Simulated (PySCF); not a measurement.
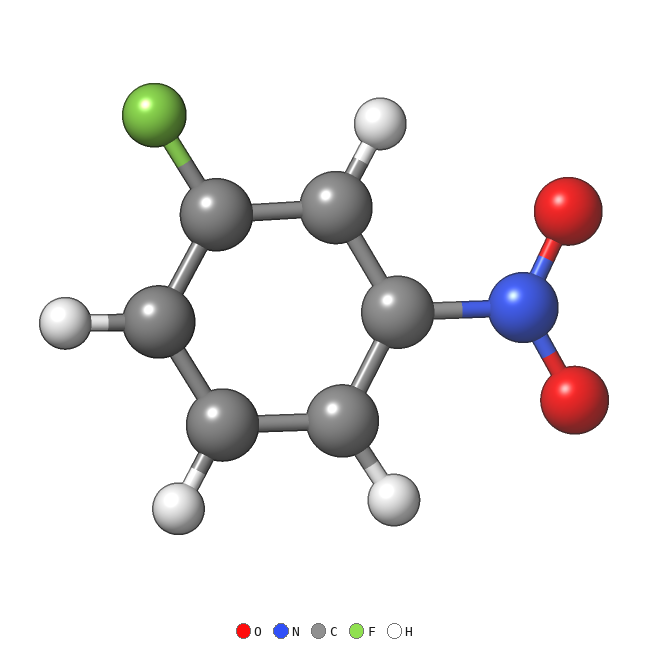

A ball-and-stick model of a molecule. Every bond is drawn as one stick, whatever its order.

The computed structure is the end point of a GFN2-xTB optimisation. No frequency run is at hand to confirm it as a minimum.

**Which formula does it have?**

C6H4FNO2, 14 atoms: 6 carbon, 4 hydrogen, 1 fluorine, 1 nitrogen and 2 oxygen.

**Give the symmetry (Schoenflies symbol).**

Cs.

The parts below concern this one geometry. Atoms keep their numbers from picture to picture.

### Dipole moment

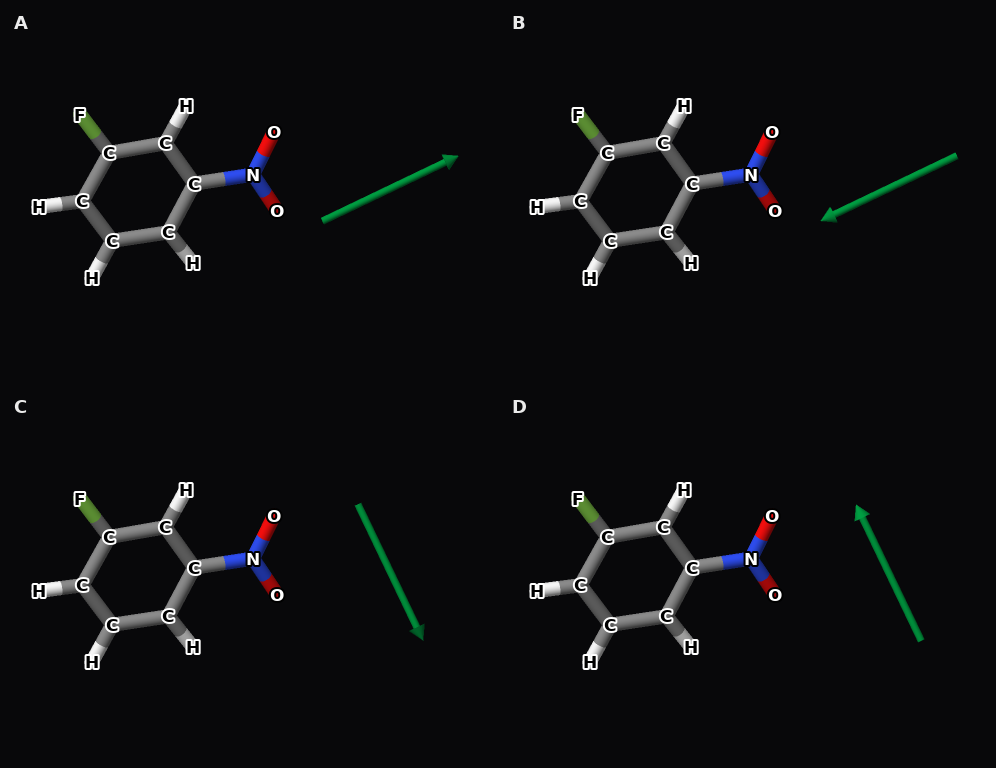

The same molecule four times, each with an arrow. No frequency run is at hand to confirm it as a minimum. Method: B3LYP/pcJ-1, gas phase (PySCF 2.14.0).

**Which arrow points along the dipole moment, from the negative to the positive end?**

B. The dipole moment is 3.97 D.

### Spin–spin coupling

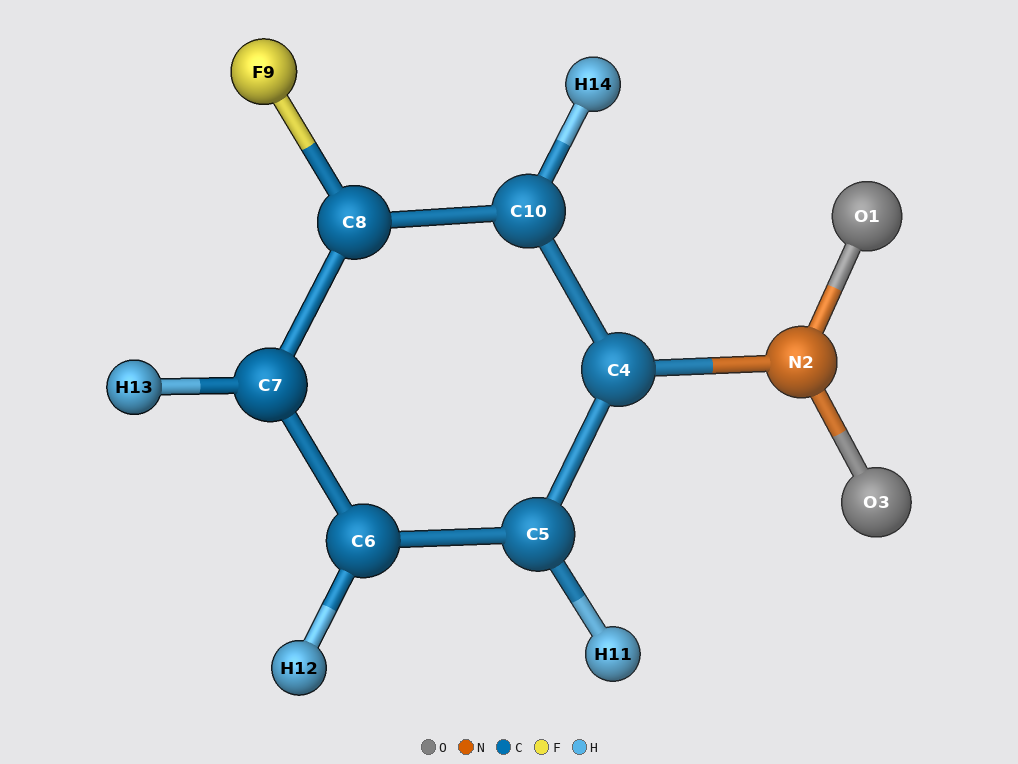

No frequency run is at hand to confirm it as a minimum. Level of theory: B3LYP/pcJ-1 indirect spin-spin coupling, non-relativistic, gas phase (PySCF 2.14.0). Isotopes: 13C, 19F, 1H, 15N, 17O.

Give the spin–spin coupling constants of these pairs, with the number of bonds between them: C8/F9, C7/F9, F9/C10, C4/F9, C6/F9, F9/H14, F9/H13.

```tsv
pair	bonds apart	J (Hz)
C8, F9	1	−318.2
C7, F9	2	18.4
F9, C10	2	22.0
C4, F9	3	4.0
C6, F9	3	4.9
F9, H14	3	9.3
F9, H13	3	8.0
```

Density functionals are unreliable for couplings to fluorine, so those rows may be far off.

### Quadrupole coupling

No frequency run is at hand to confirm it as a minimum. Electric field gradients from the ground-state density, B3LYP/pcJ-1 (PySCF 2.14.0), non-relativistic apart from any core potentials.

Give the largest field-gradient component, the quadrupole coupling constant and the asymmetry for 17O at O1 (Q = −25.6 mb), 14N at N2 (Q = 20.44 mb), 17O at O3 (Q = −25.6 mb), 2H at H11 (Q = 2.86 mb), 2H at H12 (Q = 2.86 mb).

| atom | V_zz (a.u.) | e²qQ/h (MHz) | η |
| --- | --- | --- | --- |
| O1 | −2.335 | 14.05 | 0.55 |
| N2 | −0.236 | −1.13 | 0.38 |
| O3 | −2.339 | 14.07 | 0.55 |
| H11 | 0.310 | 0.208 | 0.06 |
| H12 | 0.316 | 0.212 | 0.07 |

Cost: the B3LYP/pcJ-1 indirect spin-spin coupling run behind this (14 atoms in its input) needed 46 s (wall time) on one thread (processor not recorded).
